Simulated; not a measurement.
# What In3Sb (model cell, started as BiF3 type) distorts into

Aim: this structure of In3Sb (model cell, started as BiF3 type) is to be tested for unstable modes, and one is followed downhill.

Calculated with an electronic-structure code; DFT PBEsol, scalar-relativistic, plane waves, PAW.

The structure was built from a prototype and need not be the compound's stable phase.

## (1) Starting point

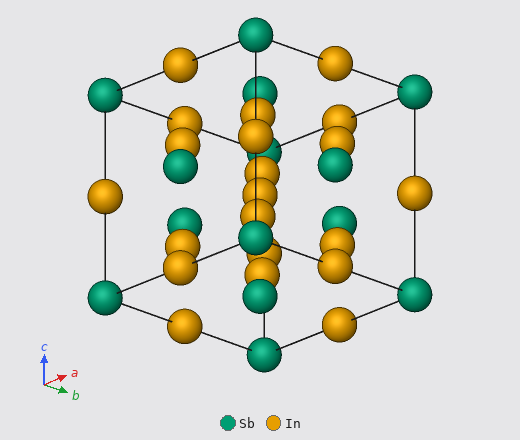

The cell as given, from a free direction (antimony teal, indium orange). This picture shows the conventional cell, with its axes. Some periodic images of atoms are drawn too.

## (2) The dispersion

The cell comes from relaxations at this level that are not shown. Stability and thermal properties need the whole zone. Linear response on a 2×2×2 q mesh gives force constants as far as a supercell of that size would.

input.yaml reads:

```yaml
crystal:
  lattice:
    - [0.0, 3.7366996105, 3.7366996105]
    - [3.7366996105, 0.0, 3.7366996105]
    - [3.7366996105, 3.7366996105, 0.0]
  atoms:
    - { symbol: Sb, position: [0.0, 0.0, 0.0] }
    - { symbol: In, position: [0.25, 0.25, 0.25] }
    - { symbol: In, position: [0.75, 0.75, 0.75] }
    - { symbol: In, position: [0.5, 0.5, 0.5] }
kpoints:
  mp_grid: { grid: [8, 8, 8] }
hamiltonian:
  xc: pbesol
scf:
  occupations: { method: methfessel_paxton, width: 0.15 }
output:
  eigenvalues: true
phonons:
  method: dfpt
  qmesh: [2, 2, 2]
  temperatures: { t_max: 1000, t_step: 50 }
  qpath:
    path:
      - [[0.0, 0.0, 0.0], [0.5, 0.0, 0.5], [0.625, 0.25, 0.625]]
      - [[0.375, 0.375, 0.75], [0.0, 0.0, 0.0], [0.5, 0.5, 0.5], [0.5, 0.25, 0.75], [0.5, 0.0, 0.5]]
    npoints: 10
```

Run with:

```bash
$ dft run input.yaml --threads 4 --pin off --max-ram 7168MiB --backend cpu --events-out ev --progress --plain --runs-dir out
```

Numbers of over 12 decimals in the logs are rounded to 6 here.

The program printed:

```text
Warning: phonons: the dynamical matrix that this run interpolates holds no multipole term above the dipole-dipole one, and a site of this crystal is no centre of inversion, so its interpolated transverse optical and acoustic branches and sound speeds can stay off near Gamma, and the density of states and the thermodynamics with them. What a run solves at a wave vector of phonons.qpoints, Gamma apart, where the deck admits one, is free of this, and under fd what a larger phonons.supercell samples
Engine: dft, aarch64-unknown-linux-gnu
Pseudopotentials: kind: paw
Pseudopotential: Sb, paw, valence charge 15, recommended cutoff 420 eV (normal), Sb.paw
Pseudopotential: In, paw, valence charge 13, recommended cutoff 420 eV (normal), In.paw
Functional definition: PBEsol
  exchange = pbesol_x
  correlation = pbesol_c
Crystal: 4 atoms, lattice volume = 104.351 Å³
Basis set: ecut = 420 eV, 2085 PW (Γ), exchange–correlation on 72×72×72 points (8 copies of the dense FFT grid, shifted against one another)
Bands: 33, of which v1, the nominal top of the filled ones, is band 27 counted from 1 (26 counted from 0)
Symmetry: 48 space group operations
k-points: 29 of 512
Non-local potential: Sb, projectors of the file, l = 0: 2, l = 1: 2, l = 2: 2, l = 3: 2
Non-local potential: In, projectors of the file, l = 0: 2, l = 1: 2, l = 2: 2, l = 3: 2
PAW form: soft (Blöchl's): semilocal exchange-correlation on the pseudo side does not see the compensation charge
PAW frozen core: Sb, regenerated for the run's functional, and the local potential with it (the file was generated under x = pbe(κ = 0.804, μ = 0.219515), c = pbe(β = 0.066725))
PAW frozen core: In, regenerated for the run's functional, and the local potential with it (the file was generated under x = pbe(κ = 0.804, μ = 0.219515), c = pbe(β = 0.066725))
PAW one-centre angular grid: Sb, 590 points (default); XC on 64 Gauss nodes
PAW one-centre angular grid: In, 590 points (default); XC on 64 Gauss nodes
Initial density: superposition of atomic densities (neutral atoms: chi_scale 0, normalization atom), corrected by the library's trained network
Initial wavefunctions: pseudopotential atomic-orbital guess
Functional: x = pbesol(κ = 0.804, μ = 0.123457), c = pbesol(β = 0.046)
SCF iter   1: F=—  HF=-22984.212715 eV  |F-HF|=—  |Δ(HF+E_count)|=         —  Δρ=2.93e-3  dr2=8.81e-3  ethr=1.77e-3  ⟨swp⟩=9.8  Hψ=9744  notcnv=0  defer=38
automatic band count: the SCF goes on with 39 bands, as 33 were too few: they end inside the smearing window of the response
preconditioner: auto → Kerker (q_TF=auto, 2.445 Å⁻¹)  [metal: Δε(μ)=0.016 eV  Ē_g=16.497 eV  σ=0.150 eV  W_gap=0.09  n_scr=26 (ndim 8)  ℏωp=24.1 eV  f_vac=0.000  D(μ)=2.13/eV (n_scr^D=14)]
SCF iter   2: F=—  HF=-22984.204556 eV  |F-HF|=—  |Δ(HF+E_count)|=   8.16e-3  S|Δr|=    0.00e0  Δρ=1.71e-3  dr2=3.26e-3  ethr=1.63e-5  ⟨swp⟩=2.1  Hψ=1899  notcnv=0  defer=37
SCF iter   3: F=—  HF=-22984.203437 eV  |F-HF|=—  |Δ(HF+E_count)|=   1.12e-3  S|Δr|=    0.00e0  Δρ=7.12e-4  dr2=2.73e-4  ethr=6.05e-6  ⟨swp⟩=2.0  Hψ=1808  notcnv=0  defer=37
SCF iter   4: F=—  HF=-22984.203286 eV  |F-HF|=—  |Δ(HF+E_count)|=   1.51e-4  S|Δr|=    0.00e0  Δρ=1.63e-4  dr2=4.12e-5  ethr=5.06e-7  ⟨swp⟩=2.0  Hψ=1803  notcnv=0  defer=37
SCF iter   5: F=—  HF=-22984.203275 eV  |F-HF|=—  |Δ(HF+E_count)|=   1.04e-5  S|Δr|=    0.00e0  Δρ=9.15e-5  dr2=8.85e-6  ethr=7.64e-8  ⟨swp⟩=2.3  Hψ=1669  notcnv=0  defer=37
SCF iter   6: F=—  HF=-22984.203280 eV  |F-HF|=—  |Δ(HF+E_count)|=   4.96e-6  S|Δr|=    0.00e0  Δρ=1.82e-5  dr2=3.72e-7  ethr=1.64e-8  ⟨swp⟩=2.7  Hψ=1958  notcnv=0  defer=37
SCF iter   7: F=—  HF=-22984.203275 eV  |F-HF|=—  |Δ(HF+E_count)|=   5.73e-6  S|Δr|=    0.00e0  Δρ=2.13e-6  dr2=6.49e-9  ethr=6.89e-10  ⟨swp⟩=2.2  Hψ=1716  notcnv=0  defer=37
SCF iter   8: F=—  HF=-22984.203275 eV  |F-HF|=—  |Δ(HF+E_count)|=   2.14e-9  S|Δr|=    0.00e0  Δρ=2.80e-7  dr2=7.69e-11  ethr=1.20e-11  ⟨swp⟩=2.0  Hψ=1664  notcnv=0  defer=37
SCF iter   9: F=—  HF=-22984.203275 eV  |F-HF|=—  |Δ(HF+E_count)|=  6.18e-11  S|Δr|=    0.00e0  Δρ=1.39e-7  dr2=1.66e-11  ethr=1.00e-12  ⟨swp⟩=12.4  Hψ=6322  notcnv=0
SCF iter  10: F=-22984.203275 eV  HF=-22984.203275 eV  |F-HF|=0.00e0  |Δ(HF+E_count)|=  4.00e-11  S|Δr|=    0.00e0  Δρ=2.43e-8  dr2=6.18e-13  ethr=1.00e-12  ⟨swp⟩=5.3  Hψ=4277  notcnv=0
SCF 1 converged in 10 iterations: F = -22984.203275 eV  dr2 = 6.18e-13
  greatest PAW one-centre occupation: 0.996 electrons in one spin orbital (limit 2), on the Sb atom at site 0 (counted from 0), in its partial waves of l = 2
Initial density: read from a saved state, or passed on in memory by an earlier SCF of this step, an earlier step, the calling program or the single point that the run made first
iter 1 solved again at ethr=3.75e-7 eV; its pass at ethr=3.10e-3 eV (dr2=2.02e-4 eV) is discarded
SCF iter   1: F=—  HF=-22984.203272 eV  |F-HF|=—  |Δ(HF+E_count)|=         —  Δρ=1.43e-6  dr2=1.10e-9  ethr=3.75e-7  ⟨swp⟩=3.0  Hψ=6637  notcnv=0
eigensolver tolerance schedule: the retry pair's looser diagonalisation over-reported the residual by 183488.88 of it (diagonalisation noise at an unbounded share of the residual, at the tolerance the schedule requests for it); recorded, not acted on — ethr = c·dr2/N_el stays at c = 1.0e-1
preconditioner: auto → Kerker (q_TF=auto, 2.445 Å⁻¹)  [metal: Δε(μ)=0.030 eV  Ē_g=14.034 eV  σ=0.150 eV  W_gap=0.17  n_scr=26 (ndim 8)  ℏωp=24.1 eV  f_vac=0.000  D(μ)=2.13/eV (n_scr^D=14)]
SCF iter   2: F=—  HF=-22984.203275 eV  |F-HF|=—  |Δ(HF+E_count)|=   2.65e-6  S|Δr|=    0.00e0  Δρ=8.72e-7  dr2=4.11e-10  ethr=2.04e-12  ⟨swp⟩=4.1  Hψ=2949  notcnv=0
SCF iter   3: F=—  HF=-22984.203275 eV  |F-HF|=—  |Δ(HF+E_count)|=  1.46e-10  S|Δr|=    0.00e0  Δρ=5.40e-7  dr2=1.57e-10  ethr=1.00e-12  ⟨swp⟩=1.2  Hψ=1032  notcnv=0
SCF iter   4: F=—  HF=-22984.203275 eV  |F-HF|=—  |Δ(HF+E_count)|=  5.46e-11  S|Δr|=    0.00e0  Δρ=2.57e-7  dr2=3.60e-11  ethr=1.00e-12  ⟨swp⟩=1.0  Hψ=957  notcnv=0
SCF iter   5: F=—  HF=-22984.203275 eV  |F-HF|=—  |Δ(HF+E_count)|=    0.00e0  S|Δr|=    0.00e0  Δρ=2.09e-7  dr2=2.34e-11  ethr=1.00e-12  ⟨swp⟩=1.0  Hψ=957  notcnv=0
SCF iter   6: F=-22984.203275 eV  HF=-22984.203275 eV  |F-HF|=1.09e-11  |Δ(HF+E_count)|=  7.28e-12  S|Δr|=    0.00e0  Δρ=1.15e-7  dr2=7.44e-12  ethr=1.00e-12  ⟨swp⟩=1.2  Hψ=2077  notcnv=0
SCF 2 converged in 6 iterations: F = -22984.203275 eV  dr2 = 7.44e-12
phonons: the bands overlap, so this run is a metal and interpolates without the dipole-dipole term. If the crystal is really an insulator or semiconductor, its LO-TO splitting is missing
NSCF: frozen V_eff on 29 k-points
WARN: eigensolver did not converge in 2 slots of this pass, the one above among them; of largest residual over every band (k=0): 1 band(s) unlocked (lowest unlocked band 38, counted from 0; max residual 1.03e-5 eV among the unlocked bands, 1.03e-5 eV over every band); of lowest unlocked band (k=0): band 38
NSCF: frozen V_eff on 59 k-points
DFPT response loops at q = (0, 0, 0) (fractional): preconditioner auto → Kerker (q_TF=auto, 2.445 Å⁻¹) (partly filled bands, converged f_vac=0.000); β = 1.00, the filter's whole step (`scf.mixing.beta` (0.50) is not read by the response loops under this deck's `scf.mixing.preconditioner`; to damp them name `kerker` or `kerker_dos`, under which they read `scf.mixing.beta`, and type it under 1.00, their step now; both keys bind the ground state too); Broyden in place of MSR1
NSCF: frozen V_eff on 300 k-points
DFPT response loops at q = (0, 0, -0.5) (fractional): mixed as the last ones told, above
NSCF: frozen V_eff on 190 k-points
DFPT response loops at q = (0, -0.5, -0.5) (fractional): mixed as the last ones told, above
SCF converged after 10 iterations
Stability not checked: this state was not tested for a lower state beside it, because cold or Methfessel-Paxton smearing, or corrected tetrahedra, fill the levels in a way that the test cannot read (fill_not_monotonic; see scf.lower_state_search)
Free energy (F): -22984.203275 eV
Harris-Foulkes:  -22984.203275 eV  (|F-HF|=0.00e0)
Internal energy: -22984.200870 eV  (E = F + TS)
E sigma→0 (E₀):  -22984.202674 eV
Entropy (-TS):   -0.002404 eV (-0.601 meV/atom)
Fermi energy:    10.679058 eV
--- Per-component energies (eV) ---
  E_band       = -213.458529
  E_kinetic    = 932.378086
  E_local      = -4650.664315  (includes V_loc(G=0)·N_el)
  E_nonlocal   = 1465.745747
  E_hartree    = 1912.670265
  E_xc         = -780.600755
  E_vxc        = -399.007717  (∫ρ·V_xc dr)
  E_paw        = -16742.346329  (= ΣΔE_a)
  E_vpaw       = -1387.250946  (= ΣTr[D̂ρ^β])
  E_aug_tail   = 0.000075  (compensation charges beyond the density's cutoff)
  E_ewald      = -5122.423209
  E_core_change = 1.039565  (= ΣΔE_core)
  E_smearing   = -0.002404  (= −TS)
  E_closure    = 0.000000  (closes the sum)
  Σ components = -22984.203275   (vs F -22984.203275, Δ=0.00e0)
--- Band table (eV; the first three rows and the last of 29) ---
  k-point 0: bands = [... 23 lower, 8.8904, 8.8904, 8.8904, 10.3348, 10.3348, 10.3348, 10.7615, 11.4107, ... 8 higher]
  k-point 1: bands = [... 23 lower, 8.6993, 8.6993, 8.9377, 9.6771, 10.4904, 10.4904, 11.3829, 11.3829, ... 8 higher]
  k-point 2: bands = [... 23 lower, 8.4296, 8.4296, 8.7544, 9.7417, 10.1655, 10.1655, 12.0985, 12.0985, ... 8 higher]
  k-point 28: bands = [... 23 lower, 4.4385, 9.2082, 9.5452, 9.9838, 9.9838, 13.7403, 13.7403, 15.2043, ... 8 higher]
--- Phonons (Γ-DFPT): 3 representative perturbations + reference (Σ response iterations 9) ---
  ASR residual: 5.367e-5 → 0.000e0 eV/Å²; symmetrization residual: 3.998e-5 eV/Å²
  ASR residual per site (eV/Å²): 6.67e-6 6.41e-6 6.41e-6 5.37e-5
  Γ frequencies (cm⁻¹): 0.00 0.00 0.00 57.04 57.04 57.04 62.75 62.75 62.75 86.92 86.92 86.92
--- Phonons (arbitrary-q DFPT): 3 irreducible q on the 2×2×2 mesh ---
  q = [0.0000, 0.0000, 0.0000] (star 1, of the zone-centre solve; hermiticity 4.66e-5, symmetrization 9.12e-12): -0.00 -0.00 0.00 57.04 57.04 57.04 62.75 62.75 62.75 86.92 86.92 86.92
  q = [0.0000, 0.0000, -0.5000] (star 4, 3 solved perturbations on 150 of 512 k-point pairs; hermiticity 2.06e-5, symmetrization 5.41e-6): -33.56 20.32 20.32 34.34 34.34 41.42 76.56 86.18 86.18 92.41 92.97 92.97
  q = [0.0000, -0.5000, -0.5000] (star 3, 6 solved perturbations in 462 linear systems a pass and spin channel, the states on 95 of 512 k-point pairs; hermiticity 9.75e-5, symmetrization 4.35e-8): -23.13 -20.63 -20.63 46.94 46.94 55.01 61.90 61.90 68.43 80.53 108.47 108.47
  sum rule: each row above includes the acoustic sum rule's correction from the zone centre's row sums; it moved no ω² by more than (0.36 cm⁻¹)²
  mesh force constants: q→R imaginary residual 4.05e-17; ASR residual 5.367e-5 → 0.000e0 eV/Å²; symmetrization residual 1.332e-15 eV/Å²
  interpolated dispersion: 62 rows × 12 modes
  density of states and harmonic sums: on the 14×14×14 q-mesh, interpolated from the force constants of a 2×2×2 supercell (no non-analytic term)
  largest difference from the sums on the solved wave vectors: F 9.78e-2 eV, S 1.09e-4 and C_V 1.20e-5 eV/K
  zero-point energy: 0.040268 eV/cell   skipped modes (ω ≤ 0): 183, of them read as no rigid motion or as one in doubt: 180 (1.874e0 modes/cell left out, lowest -33.56 cm⁻¹)   left out of the sums: 1.56e-1 of the cell's modes: C_V's classical limit lies that fraction below 3 k_B per atom; for a crystal, a wire or a layer, F and S can be off by more, and a phonons.interpolated_qmesh denser along its periods is the remedy for the sampling
```

Elapsed: 1.8 min, on 4 threads of Arm Neoverse V2, shared host; peak memory 1.7 GiB.

Reading the cycles: dr2 is the Hartree energy of the density residual (eV), the measure of convergence; HF is the Harris–Foulkes estimate of the energy, which meets the free energy F at convergence.

Numbers from this step:

```
volume per atom                                         : 26.09 Å³
gap on the k-mesh                                       : 0 eV
sum-rule residual before enforcement                    : 5.37e-5 eV/Å²
lowest frequency on the path                            : -33.56 cm⁻¹
point group                                             : m-3m
highest frequency on the path or at a solved wavevector : 108.5 cm⁻¹
highest optical mode at the zone centre (no LO-TO term) : 86.92 cm⁻¹
lowest optical zone-centre mode                         : 57.04 cm⁻¹
lowest mode on the q mesh (acoustic modes at Γ apart)   : -33.56 cm⁻¹
```

Frequencies (cm⁻¹) solved at each irreducible wavevector; negative means imaginary. Frequencies by wavevector, by row:

```
q in reciprocal lattice units  star  mode 1  mode 2  mode 3  mode 4  mode 10  mode 11  mode 12
                        0 0 0     1       0       0       0      57     86.9     86.9     86.9
                     0 0 -0.5     4   -33.6    20.3    20.3    34.3     92.4       93       93
                  0 -0.5 -0.5     3   -23.1   -20.6   -20.6    46.9     80.5    108.5    108.5
```

Interpolated from a 2×2×2 q mesh. Phonon branches along the path, in cm⁻¹:

```
    point  branch 1  branch 2  branch 3  branch 4  branch 9  branch 10  branch 11  branch 12
        Γ         0         0         0        57        63         87         87         87
        X       -23       -21       -21        47        68         80        108        108
        U       -19       -15       -15        35        86         89        101        106
jump to K       -19       -15       -15        35        86         89        101        106
        Γ         0         0         0        57        63         87         87         87
        L       -34        20        20        34        86         92         93         93
        W       -11       -11        13        30        95         96         96        101
        X       -23       -21       -21        47        68         80        108        108
```

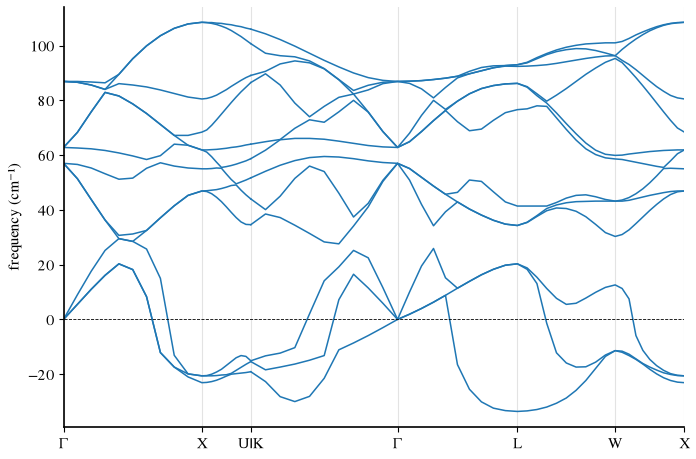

Phonon branches along the path.

Symmetry leaves 3 wavevectors to solve. The lowest mode among them, the acoustic zeros apart, lies at q = (0, 0, -0.5) and is imaginary, 33.6i cm⁻¹, so the energy falls along it.

## (3) The mode frozen in, largest atomic shift 0 Å

The mode followed lies at q = (0, -0.5, -0.5) with frequency 23.1i cm⁻¹, one of the unstable modes though not the softest. At small amplitude the distorted cell has space group no. 129 by a symmetry search on the positions. The undistorted cell that holds it gives the zero of energy on the same k mesh.

System of this step: In3Sb (model cell, started as BiF3 type). It takes space group Fm-3m (No. 225, cubic). Conventional cell: a = 7.473 Å, b = 7.473 Å, c = 7.473 Å, α = 90.00°, β = 90.00°, γ = 90.00°. Nearest to Sb lie 8 In at 3.24 Å. In has 4 Sb at 3.24 Å and 4 In at 3.24 Å nearest. Nearest to In lie 8 In at 3.24 Å. Farther neighbours are not listed.

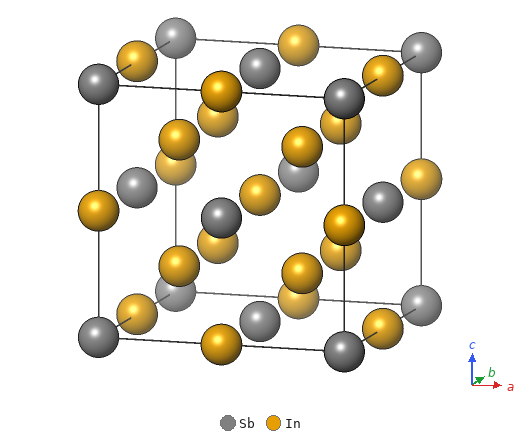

The cell of this step (antimony grey, indium orange). Some periodic images of atoms are drawn too.

input.yaml reads:

```yaml
crystal:
  lattice:
    - [0.0, -3.7366996105, -3.7366996105]
    - [0.0, 3.7366996105, -3.7366996105]
    - [7.473399221, 0.0, 0.0]
  atoms:
    - { symbol: Sb, position: [0.5, 0.5, 0.5] }
    - { symbol: Sb, position: [0.0, 0.0, 0.0] }
    - { symbol: In, position: [0.0, 0.5, 0.75] }
    - { symbol: In, position: [0.5, 0.0, 0.25] }
    - { symbol: In, position: [0.0, 0.5, 0.25] }
    - { symbol: In, position: [0.5, 0.0, 0.75] }
    - { symbol: In, position: [0.5, 0.5, 0.0] }
    - { symbol: In, position: [0.0, 0.0, 0.5] }
kpoints:
  mp_grid: { grid: [6, 6, 4] }
hamiltonian:
  xc: pbesol
scf:
  occupations: { method: methfessel_paxton, width: 0.15 }
output:
  forces: true
  stress: true
  eigenvalues: true
```

The program printed:

```text
[...]
Crystal: 8 atoms, lattice volume = 208.701 Å³
Basis set: ecut = 420 eV, 4129 PW (Γ), exchange–correlation on 72×72×100 points (8 copies of the dense FFT grid, shifted against one another)
Bands: 65, of which v1, the nominal top of the filled ones, is band 54 counted from 1 (53 counted from 0)
Symmetry: 32 space group operations
[...]
k-points: 30 of 144
[...]
k-point 0: bands = [... 50 lower, 8.8943, 8.8943, 10.3327, 10.3327, 10.3330, 10.7636, 11.4122, 11.4122, ... 7 higher]
  k-point 1: bands = [... 50 lower, 8.2117, 8.8879, 9.7536, 10.8294, 10.8294, 11.2223, 12.1104, 12.1104, ... 7 higher]
  k-point 2: bands = [... 50 lower, 7.3271, 7.3271, 10.8034, 10.8034, 11.5551, 11.5551, 11.5551, 11.5551, ... 7 higher]
  k-point 29: bands = [... 50 lower, 9.5474, 9.5474, 9.9831, 9.9831, 9.9831, 9.9831, 13.7440, 13.7440, ... 7 higher]
[key lines of the parts left out:]
SCF converged after 7 iterations
Free energy (F): -45968.205480 eV
Fermi energy:    10.724949 eV
P = ⅓ Tr σ = 0.1168 GPa (1.168 kbar)
```

The job ended after 5.5 s (4 threads; peak memory 0.77 GiB; 21 s of CPU time).

This step gave:

| Quantity | Value |
| --- | --- |
| pressure | 0.1168 GPa |
| energy from the undistorted cell | 0 meV/atom |

The run ends at a pressure of 0.12 GPa.

## (4) The mode frozen in, largest atomic shift 0.32 Å

The atoms are moved along the unstable eigenvector, the largest shift by 0.32 Å, with the cell fixed.

input.yaml, the sections that differ from step 3:

```yaml
crystal:
  lattice:
    - [0.0, -3.7366996105, -3.7366996105]
    - [0.0, 3.7366996105, -3.7366996105]
    - [7.473399221, 0.0, 0.0]
  atoms:
    - { symbol: Sb, position: [0.5, 0.5, 0.5428185342] }
    - { symbol: Sb, position: [0.0, 0.0, -0.0428185342] }
    - { symbol: In, position: [0.0, 0.5, 0.75] }
    - { symbol: In, position: [0.5, 0.0, 0.25] }
    - { symbol: In, position: [0.0, 0.5, 0.25] }
    - { symbol: In, position: [0.5, 0.0, 0.75] }
    - { symbol: In, position: [0.5, 0.5, 0.0154798773] }
    - { symbol: In, position: [0.0, 0.0, 0.4845201227] }
# kpoints, hamiltonian, scf, output: as in step 3
```

The program printed:

```text
[...]
Crystal: 8 atoms, lattice volume = 208.701 Å³
Basis set: ecut = 420 eV, 4129 PW (Γ), exchange–correlation on 72×72×100 points (8 copies of the dense FFT grid, shifted against one another)
Bands: 65, of which v1, the nominal top of the filled ones, is band 54 counted from 1 (53 counted from 0)
Symmetry: 16 space group operations
[...]
k-points: 30 of 144
[...]
k-point 0: bands = [... 50 lower, 8.9441, 9.0488, 10.1428, 10.1428, 10.3516, 10.7339, 11.3446, 11.3446, ... 7 higher]
  k-point 1: bands = [... 50 lower, 8.2793, 9.0884, 9.6693, 10.5584, 10.5584, 11.2262, 11.8528, 11.9816, ... 7 higher]
  k-point 2: bands = [... 50 lower, 7.6730, 7.6730, 10.5746, 10.8562, 10.8562, 11.0343, 12.1427, 12.1427, ... 7 higher]
  k-point 29: bands = [... 50 lower, 9.5279, 9.5279, 9.7329, 9.7329, 10.4246, 10.4246, 13.6735, 13.6735, ... 7 higher]
[key lines of the parts left out:]
SCF converged after 8 iterations
Free energy (F): -45968.250824 eV
Fermi energy:    10.655812 eV
P = ⅓ Tr σ = 0.4177 GPa (4.177 kbar)
```

It took 6 s on 4 threads; peak memory 0.78 GiB; 23 s of CPU time.

Numbers from this step:

```yaml
pressure: 0.4177 GPa
energy_from_the_undistorted_cell: -5.872 meV/atom
```

The energy, extrapolated to zero smearing, is -5.87 meV/atom against the undistorted cell.

The run ends at a pressure of 0.42 GPa, with forces up to 0.071 eV/Å.

(Part 1 of 3 ends here.)

[Logs are printed without paths, hosts, clocks, repeated set-up lines and the standing remarks that a program may print on its own settings, such as how far it seeks lower states.]

[Hosts, paths, dates, database ids (printed as entryN), source tags and the programs' standing remarks are cut or masked in the printed files.]
